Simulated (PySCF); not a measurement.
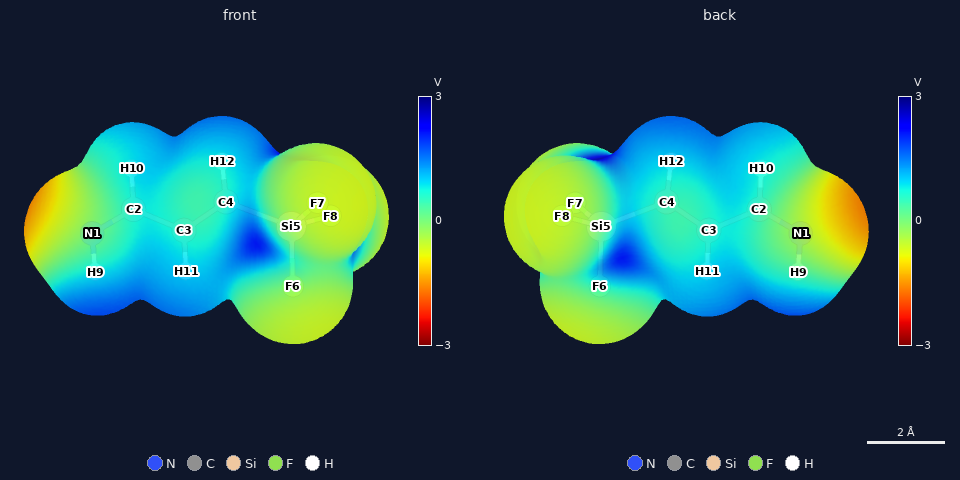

The picture shows: C₃H₄F₃NSi (SMILES [H]/N=C\C=C\[Si](F)(F)F). The electrostatic potential painted on the density surface at 0.002 e/bohr³, seen from the front and from behind; red is negative and blue positive.

Geometry: GFN2-xTB.

All numbers below come from B3LYP/def2-SVPD, SCF density, gas phase (PySCF).

The calculation's input:

```
{"job": {"kind": "uv", "xc": "B3LYP", "basis": "def2-SVPD", "nstates": 8, "ntriplets": 3}, "charge": 0, "multiplicity": 1}
N      3.041194    -0.292588    -0.485019
C      2.006989    -0.192449     0.225800
C      0.629132    -0.060120    -0.236517
C     -0.412671     0.040285     0.596394
Si    -2.185998     0.209547     0.065145
F     -2.367342     0.222591    -1.509724
F     -2.887519     1.537152     0.575026
F     -3.128592    -0.956435     0.581512
H      2.873751    -0.277859    -1.491578
H      2.154700    -0.205081     1.302766
H      0.484086    -0.047808    -1.310437
H     -0.206533     0.022080     1.660605
```

Command:

```sh
OMP_NUM_THREADS=1 python probes_run.py task.json out
```

### Where is the surface potential most negative and most positive?

The most negative region (about −1.6 V) lies over N1, the most positive (about +2.2 V) over Si5. N1 is a likely acceptor of a hydrogen bond.

Run time: the TDDFT B3LYP/def2-SVPD run behind this (12 atoms in its input) took 48 s on one thread of Arm Neoverse V2, with a peak memory of 0.83 GiB. The host was shared, so the time is rough.
